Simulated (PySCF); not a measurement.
**Run report: C6H15Ga, geometry relaxation**

- system: C6H15Ga (triethylgallium), SMILES C[CH2][Ga]([CH2]C)[CH2]C
- method: PBE0-D3(BJ)/ma-def2-SVP geometry optimisation, gas phase (PySCF 2.14.0)

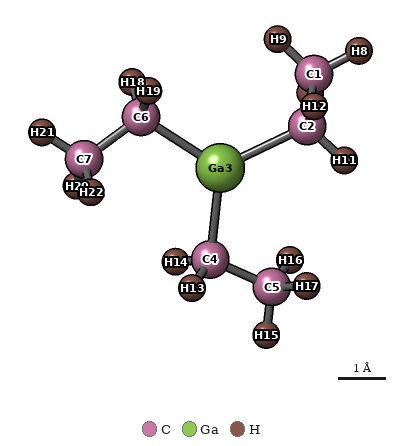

Figure 1. The input geometry (ball-and-stick view, seen at a tilt; atoms are numbered from 1 in the order of the input). Sticks mark near contacts. Bond lengths as drawn: C–C 1.53 Å, C–Ga 2.08 Å and C–H 1.09 to 1.10 Å.

**The input**
```
{"job": {"xc": "PBE0", "basis": "ma-def2-SVP", "d3": "d3bj", "grid": 1, "kind": "geom"}, "charge": 0, "multiplicity": 1}
C     -1.356182     2.579109     0.369370
C     -1.026004     1.692591    -0.838975
Ga     0.174383     0.087572    -0.289579
C     -0.531001    -1.866470    -0.361940
C     -2.025285    -1.920821    -0.690610
C      2.106842     0.432096     0.395827
C      2.914885    -0.867862     0.457862
H     -1.952312     3.443947     0.072613
H     -0.441180     2.942621     0.841113
H     -1.919040     2.017655     1.116894
H     -1.958170     1.341353    -1.297954
H     -0.514192     2.302241    -1.595060
H      0.030734    -2.441867    -1.108495
H     -0.346856    -2.356540     0.602621
H     -2.388360    -2.949486    -0.729294
H     -2.605075    -1.384136     0.062702
H     -2.221984    -1.457256    -1.658690
H      2.078013     0.892435     1.391671
H      2.613014     1.154233    -0.257415
H      2.417580    -1.599490     1.097403
H      3.917267    -0.697610     0.854620
H      3.012100    -1.305545    -0.537070
```

The first line tells a small driver script what to run in PySCF; the rest is the geometry in Å.

Launched with:
```bash
OMP_NUM_THREADS=1 python <driver script> task.json out
```

**The program's output**
```
step   0  E = -2161.56272276  max force = 0.021076
step   1  E = -2161.57073594  max force = 0.006066
step   2  E = -2161.57105042  max force = 0.001238
step   3  E = -2161.57112246  max force = 0.000688
step   4  E = -2161.57116370  max force = 0.000580
step   5  E = -2161.57117616  max force = 0.000423
optimisation converged
```

**Trajectory as extended XYZ (Å, eV, eV/Å), 5 of the 6 frames kept, from step=0 to step=5**
```
22
Properties=species:S:1:pos:R:3:forces:R:3 step=0 energy=-58819.11766
C    -1.3562    2.5791    0.3694    0.2735  -0.5046  -0.4620
C    -1.0260    1.6926   -0.8390    0.4212  -0.6025   0.5587
Ga    0.1744    0.0876   -0.2896    0.1755   0.0904  -0.0256
C    -0.5310   -1.8665   -0.3619   -0.1968   1.0838  -0.0420
C    -2.0253   -1.9208   -0.6906    0.6625   0.0939   0.1272
C     2.1068    0.4321    0.3958   -0.7495  -0.6489  -0.3772
C     2.9149   -0.8679    0.4579   -0.4394   0.5429  -0.0269
H    -1.9523    3.4440    0.0726   -0.2212   0.3212  -0.0038
H    -0.4412    2.9426    0.8411    0.2178   0.2036   0.2341
H    -1.9190    2.0177    1.1169   -0.2259  -0.0549   0.3312
H    -1.9582    1.3414   -1.2979   -0.1026  -0.1758  -0.1239
H    -0.5142    2.3022   -1.5951    0.2036  -0.0440  -0.1748
H     0.0307   -2.4419   -1.1085    0.2810  -0.0158  -0.1152
H    -0.3469   -2.3565    0.6026    0.1941  -0.0185   0.2015
H    -2.3884   -2.9495   -0.7293   -0.2153  -0.3386  -0.0230
H    -2.6051   -1.3841    0.0627   -0.3051   0.1364   0.1596
H    -2.2220   -1.4573   -1.6587   -0.2032   0.1288  -0.2891
H     2.0780    0.8924    1.3917   -0.1710   0.1791   0.1724
H     2.6130    1.1542   -0.2574   -0.0497   0.2236  -0.1468
H     2.4176   -1.5995    1.0974   -0.0529  -0.3167   0.1714
H     3.9173   -0.6976    0.8546    0.3897  -0.0273   0.1171
H     3.0121   -1.3055   -0.5371    0.1141  -0.2560  -0.2631
22
Properties=species:S:1:pos:R:3:forces:R:3 step=1 energy=-58819.33570
C    -1.2229    2.5844    0.4271    0.0043  -0.0291  -0.0069
C    -0.8890    1.6765   -0.7606   -0.2119   0.2407  -0.1438
Ga    0.1769    0.0849   -0.2940   -0.0493  -0.0704   0.0183
C    -0.6261   -1.7138   -0.4030    0.0108  -0.3119   0.0293
C    -2.1150   -1.8168   -0.7218    0.0463   0.0362  -0.0056
C     2.0320    0.2848    0.3459    0.2755   0.1396   0.0377
C     2.8871   -0.9775    0.4361   -0.0542   0.0115  -0.0089
H    -1.8080    3.4695    0.1204    0.0233  -0.0305   0.0269
H    -0.3152    2.9560    0.9304   -0.0072   0.0087   0.0012
H    -1.8208    2.0568    1.1899    0.0116   0.0329  -0.0047
H    -1.8243    1.3430   -1.2471    0.0665   0.0278   0.0258
H    -0.3435    2.2597   -1.5271   -0.0026  -0.0486   0.0512
H    -0.0343   -2.2816   -1.1494   -0.0247   0.0225   0.0719
H    -0.4040   -2.2165    0.5597    0.0062   0.0108  -0.0815
H    -2.4632   -2.8641   -0.7586    0.0033   0.0427  -0.0009
H    -2.7311   -1.2980    0.0306   -0.0099   0.0004  -0.0114
H    -2.3555   -1.3621   -1.6964   -0.0190  -0.0001   0.0010
H     1.9719    0.7738    1.3398   -0.0138  -0.0128  -0.0778
H     2.5234    1.0380   -0.3019   -0.0334  -0.0414   0.0796
H     2.4249   -1.7378    1.0863    0.0129  -0.0096   0.0004
H     3.8950   -0.7747    0.8395   -0.0387  -0.0118  -0.0180
H     3.0244   -1.4475   -0.5516    0.0040  -0.0078   0.0160
22
Properties=species:S:1:pos:R:3:forces:R:3 step=2 energy=-58819.34426
C    -1.2124    2.6084    0.4333    0.0332  -0.0454   0.0015
C    -0.9011    1.7012   -0.7608   -0.0637  -0.0038  -0.0033
Ga    0.1617    0.0826   -0.2966   -0.0287  -0.0070   0.0039
C    -0.6210   -1.7411   -0.4023    0.0299  -0.0365   0.0037
C    -2.1076   -1.8460   -0.7277    0.0195   0.0408  -0.0031
C     2.0299    0.2911    0.3431    0.0465   0.0541  -0.0125
C     2.8742   -0.9771    0.4355   -0.0518   0.0008  -0.0068
H    -1.7849    3.5035    0.1365   -0.0004   0.0035  -0.0022
H    -0.2956    2.9651    0.9309    0.0010   0.0031  -0.0015
H    -1.8122    2.0905    1.2001    0.0004   0.0045   0.0032
H    -1.8401    1.3828   -1.2451    0.0015   0.0058   0.0055
H    -0.3485    2.2771   -1.5251    0.0331  -0.0324   0.0112
H    -0.0228   -2.3047   -1.1436    0.0043   0.0192   0.0030
H    -0.3963   -2.2420    0.5581   -0.0047   0.0155  -0.0048
H    -2.4550   -2.8923   -0.7662   -0.0075  -0.0033  -0.0009
H    -2.7290   -1.3282    0.0209   -0.0036   0.0006  -0.0021
H    -2.3469   -1.3920   -1.7030   -0.0016   0.0006   0.0002
H     1.9686    0.7826    1.3332   -0.0169  -0.0032  -0.0025
H     2.5220    1.0419   -0.3022   -0.0004  -0.0078   0.0057
H     2.4085   -1.7334    1.0879    0.0031  -0.0006   0.0023
H     3.8827   -0.7813    0.8372    0.0068  -0.0042  -0.0003
H     3.0084   -1.4519   -0.5500    0.0001  -0.0042  -0.0001
22
Properties=species:S:1:pos:R:3:forces:R:3 step=4 energy=-58819.34735
C    -1.1879    2.5980    0.4459    0.0035   0.0214   0.0020
C    -0.9223    1.6856   -0.7534    0.0038  -0.0275   0.0137
Ga    0.1527    0.0775   -0.2955    0.0137   0.0002  -0.0016
C    -0.6122   -1.7514   -0.4001    0.0142   0.0152  -0.0118
C    -2.0947   -1.8411   -0.7448   -0.0133  -0.0068  -0.0057
C     2.0229    0.3097    0.3328   -0.0298   0.0059   0.0056
C     2.8509   -0.9670    0.4391    0.0157  -0.0086   0.0053
H    -1.7556    3.5012    0.1641   -0.0017   0.0004   0.0010
H    -0.2523    2.9438    0.9156    0.0002  -0.0016   0.0003
H    -1.7726    2.0917    1.2317   -0.0009  -0.0036   0.0006
H    -1.8732    1.3756   -1.2177   -0.0065   0.0087   0.0039
H    -0.3690    2.2454   -1.5284   -0.0037   0.0056  -0.0110
H    -0.0053   -2.3118   -1.1357    0.0008  -0.0057  -0.0027
H    -0.3997   -2.2494    0.5636   -0.0095  -0.0036   0.0070
H    -2.4560   -2.8828   -0.7890    0.0024  -0.0011   0.0007
H    -2.7210   -1.3163   -0.0050    0.0018   0.0005   0.0009
H    -2.3163   -1.3837   -1.7227    0.0011  -0.0005  -0.0007
H     1.9600    0.8111    1.3174    0.0038   0.0011   0.0027
H     2.5168    1.0498   -0.3219    0.0072  -0.0034  -0.0079
H     2.3787   -1.7080    1.1044   -0.0007   0.0018   0.0006
H     3.8648   -0.7820    0.8332    0.0007   0.0018  -0.0020
H     2.9741   -1.4586   -0.5397   -0.0026  -0.0001  -0.0008
22
Properties=species:S:1:pos:R:3:forces:R:3 step=5 energy=-58819.34768
C    -1.1770    2.6000    0.4515   -0.0014   0.0205  -0.0004
C    -0.9301    1.6818   -0.7475    0.0171  -0.0106   0.0175
Ga    0.1492    0.0754   -0.2947    0.0072  -0.0006  -0.0029
C    -0.6119   -1.7548   -0.4012    0.0036   0.0154  -0.0177
C    -2.0928   -1.8438   -0.7543   -0.0097  -0.0106  -0.0041
C     2.0196    0.3134    0.3297   -0.0217  -0.0089   0.0114
C     2.8464   -0.9640    0.4418    0.0167  -0.0038   0.0044
H    -1.7448    3.5047    0.1739   -0.0002  -0.0025  -0.0001
H    -0.2342    2.9437    0.9081   -0.0003  -0.0020   0.0005
H    -1.7538    2.0988    1.2466    0.0002  -0.0017   0.0000
H    -1.8874    1.3749   -1.2004   -0.0045   0.0033   0.0040
H    -0.3821    2.2366   -1.5303   -0.0121   0.0039  -0.0106
H    -0.0013   -2.3153   -1.1338    0.0008  -0.0067   0.0035
H    -0.4058   -2.2524    0.5642   -0.0049  -0.0023   0.0030
H    -2.4547   -2.8853   -0.7998    0.0036   0.0009   0.0009
H    -2.7228   -1.3179   -0.0186    0.0016   0.0002   0.0003
H    -2.3083   -1.3871   -1.7339    0.0007  -0.0004  -0.0003
H     1.9581    0.8194    1.3121    0.0056   0.0039  -0.0025
H     2.5137    1.0491   -0.3300    0.0026  -0.0020  -0.0049
H     2.3748   -1.6998    1.1133   -0.0002   0.0010   0.0005
H     3.8619   -0.7784    0.8317   -0.0021   0.0028  -0.0024
H     2.9658   -1.4621   -0.5343   -0.0024   0.0002   0.0000
```

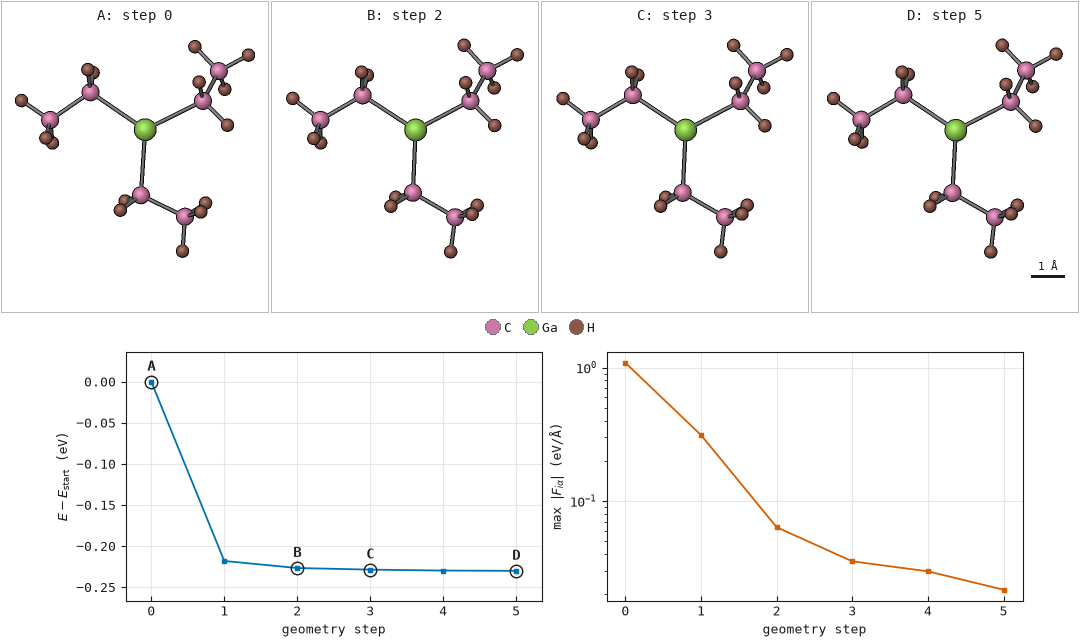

Figure 2. Frames of the relaxation (ball-and-stick view, seen on its broad side) above the curves, on which the letters mark them (steps are counted from 0).

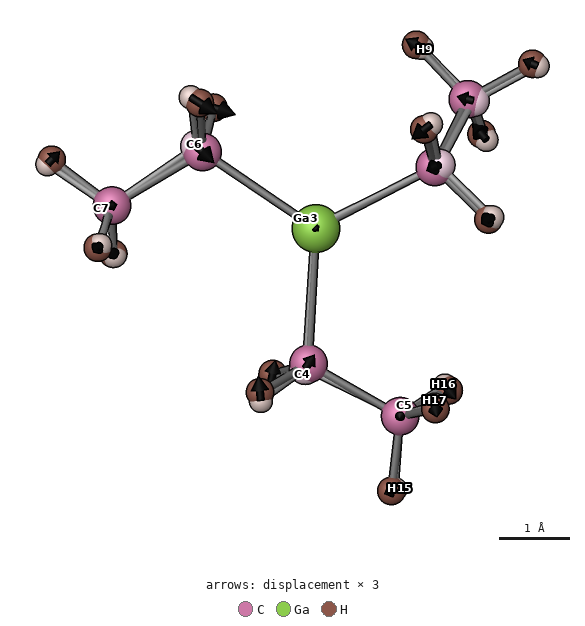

Figure 3. Start (faint) and end (solid) with the displacements as black arrows, magnified 3 times (ball-and-stick view, seen on its broad side). The two geometries are laid on each other by the best rigid fit. The largest move after the best rigid fit is that of H18, 0.18 Å. Largest moves by element: H 0.18 Å, C 0.13 Å, Ga 0.03 Å. Among the contacts that change: C2–Ga3 2.078 → 1.988 Å, C1–H10 1.091 → 1.103 Å, C4–H13 1.097 → 1.106 Å, C2–H11 1.097 → 1.103 Å. Among the angles that change: Ga3–C6–C7 111.3° → 115.7°, Ga3–C4–C5 111.8° → 116.0°, Ga3–C6–H18 110.1° → 106.3°. After 5 geometry steps the energy has fallen by 0.230 eV. The largest force component goes from 1.1 to 0.022 eV/Å. (Atoms are counted from 1 in the order of the input.)

**Key numbers**

| quantity | value |
| --- | --- |
| outcome | converged |
| total energy | −2161.571176 hartree |
| dipole moment | 0.11 D |
| point group | C1 |
| hardware | 1 CPU thread, shared host |
| wall time | 2.5 min |
| peak memory | 1 GiB |
